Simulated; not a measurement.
# Transmission over the surface Brillouin zone: Rh(111) / three layers of Os(0001) / Rh(111)

Electrons pass Rh(111) / three layers of Os(0001) / Rh(111) along the stacking direction (PBE). Each point is one wave vector in the plane, which is kept on the way through; one spin is counted, at −0.02 eV from the Fermi level. The mesh has 20 × 20 points. All parts share one lattice in the plane, so those that would have another are stretched or squeezed there. The atoms stand where they were built, without relaxation. Spin–orbit coupling is left out.

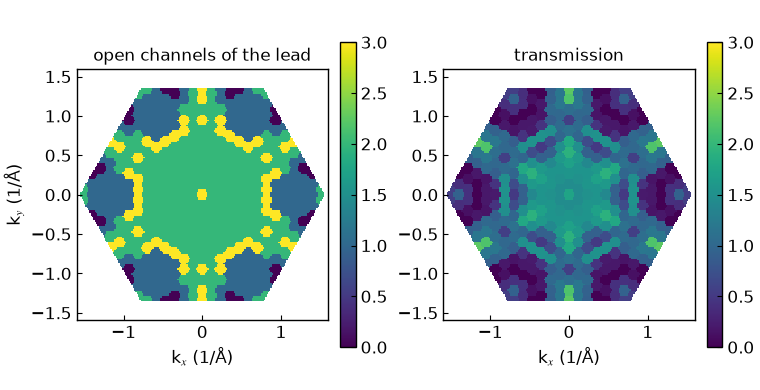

Averaged over the zone the lead offers 1.71 channels a cell and 0.89 passes, 52 %. Over 4 % of the zone the lead has no channel at this energy, so nothing can pass there.

Values given without a source come from calculations.

Measured cost: 98 s on 1 thread of Intel Xeon Platinum 8259CL at 2.50GHz (Skylake/Cascade Lake), shared host (SCF and transmission, PBE, Os3Rh8, 11 atoms, k-mesh 13×13×1, cutoff 420 eV).
